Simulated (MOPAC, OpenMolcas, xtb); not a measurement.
# How methods differ on CH4FOSi (SMILES [CH2][SiH](O)F)

The species is CH4FOSi (8 atoms), meant as a doublet with charge 0. As SMILES, `[CH2][SiH](O)F`. The shape is that of a PBE0-D4/def2-TZVP optimisation. This is one conformer, not always the lowest.

```csv
atom,x (Å),y (Å),z (Å)
C,-1.1379,0.5004,0.2127
Si,0.3683,-0.2753,-0.4832
O,1.3552,-0.8750,0.6717
F,1.1145,0.8551,-1.3323
H,-1.4963,1.4745,-0.1051
H,-1.7677,-0.0034,0.9398
H,0.1023,-1.4103,-1.3892
H,1.5539,-0.3233,1.4298
```

Each level gives the dipole moment (D). The values are calculated.

```
            level            kind     program  value (D)
              PM3  semi-empirical       MOPAC       1.50
         GFN1-xTB  semi-empirical         xtb       2.87
     UHF/def2-SVP    Hartree–Fock  OpenMolcas       2.46
  USVWN5/def2-SVP             LDA  OpenMolcas       2.23
   UBLYP/def2-SVP             GGA  OpenMolcas       2.13
U-r2SCAN/def2-SVP        meta-GGA  OpenMolcas       2.24
  UB3LYP/def2-SVP   global hybrid  OpenMolcas       2.24
```

The values span 1.50 to 2.87 D. Magnitudes only.

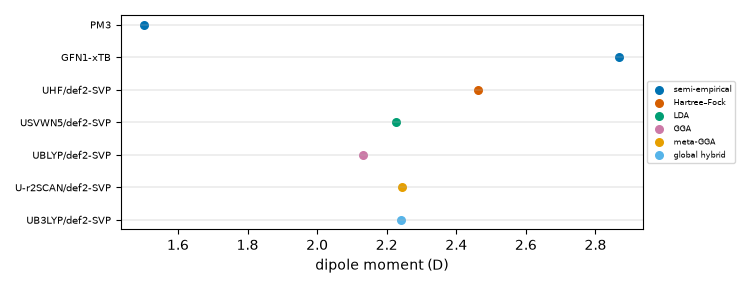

The values of the table, level by level.

Wall times with 8 atoms in the input: OpenMolcas (5 runs), 12 to 56 s each on one thread of AMD EPYC 7R43 (Zen 3). Each time covers all that its run computed. The hosts were shared with other jobs, which can slow a run.
